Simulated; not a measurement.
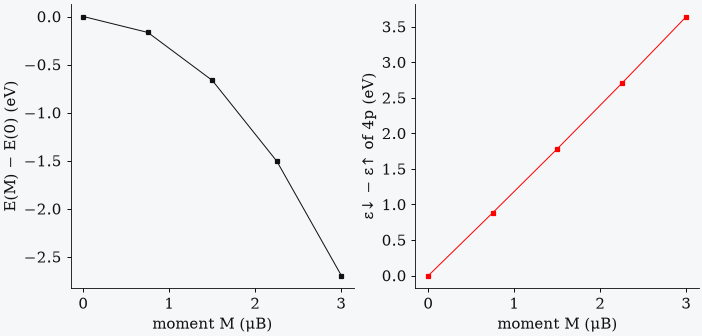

For Kr³⁺ in [Ar] 3d10 4s2 4p3, the spin moment of the 4p shell is fixed at a series of values. Method: scalar-relativistic Kohn-Sham, PBE, spin-polarised, spherical densities, point nucleus; computed with the in-house radial solver. The plot shows the energy and the exchange splitting.

What is the spin-polarisation energy, and which exchange integral follows?

Answer. The energy falls with the moment, to −2.69 eV at M = 3 μB, the largest moment run, in line with Hund's first rule (at fractional spins the functional's fractional-spin error adds to the fall). A fit E = −I M²/4 gives an exchange integral I of about 1.2 eV, and the exchange splitting grows nearly in proportion to M, to 3.64 eV (1.2 eV per μB).

Timing: 5 timed runs behind this took 0.17 to 0.19 s of wall time each (median 0.18 s), on one thread (processor not recorded).
